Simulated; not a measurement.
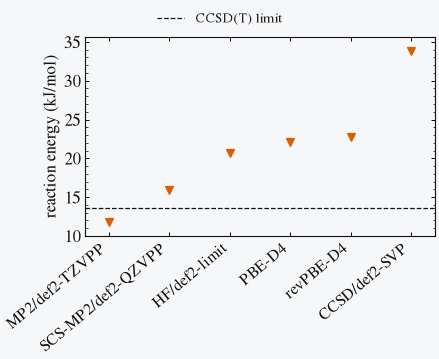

Electronic reaction energy of HfBrF₃ ([F][Hf]([F])([F])[Br]) + HCl (Cl) → HfBrClF₂ ([F][Hf]([F])([Cl])[Br]) + HF (F) (SMILES in brackets) at several levels (functionals in def2-TZVPP unless a basis is named), isolated molecules at PBE0-D4 triple-zeta geometries, minima by their frequencies, no zero-point or thermal terms. The line is frozen-core CCSD(T) at the basis limit (MP2 extrapolated from triple and quadruple zeta, plus CCSD(T) less MP2 in a smaller set). The distance of MP2/def2-TZVPP, SCS-MP2/def2-QZVPP and CCSD/def2-SVP to the limit includes basis error. Core potentials past Kr.

### Which level comes closest to the line (CCSD(T) limit), and which misses most?

Closest MP2/def2-TZVPP (11.7 kJ/mol), against 13.6 kJ/mol; farthest CCSD/def2-SVP (33.9 kJ/mol).

### Give the values.

```tsv
level	kJ/mol	less CCSD(T) limit
MP2/def2-TZVPP	11.7	−1.9
SCS-MP2/def2-QZVPP	15.9	2.3
HF/def2-limit	20.7	7.1
PBE-D4	22.1	8.5
revPBE-D4	22.8	9.2
CCSD/def2-SVP	33.9	20.3
CCSD(T) limit	13.6	0.0
```

Known limits of this run: no scalar relativity up to krypton; outer-core shells are correlated without core-valence functions, which makes the correlated values less sure; spin-orbit coupling is left out, and with Hf it can shift these values.
